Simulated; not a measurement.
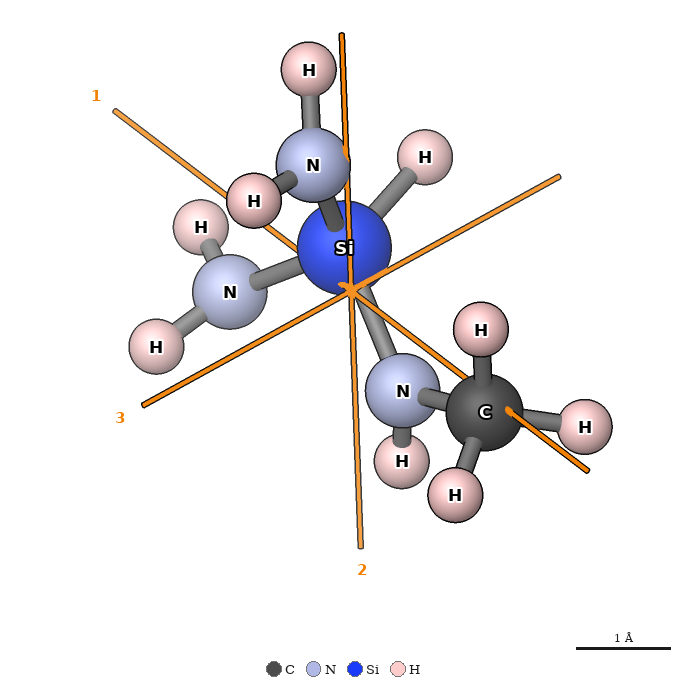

The three principal axes of inertia are drawn and numbered. Atoms fade into the background with distance from the viewer. The geometry was computed by an optimisation with PBE-D4/def2-SVP. No frequency run is at hand to confirm it as a minimum. Masses are those of the most abundant isotopes; constants are for the rigid equilibrium geometry.

Which line is the a axis (least moment of inertia), which b and which c?

Answer. a is line 1, b is line 2, c is line 3; the moments are 93.2, 175, 242 u Å².

What kind of rotor is it, and what are its rotational constants in cm⁻¹?

Answer. An asymmetric top (C1): A = 0.181, B = 0.0962, C = 0.0696 cm⁻¹. Ray's parameter κ is −0.52, nearer the prolate limit.

Cost: the run behind this (14 atoms in its input) took 21 s of wall time on 4 threads of Arm Neoverse V1. The host was shared, and the program was a development build.
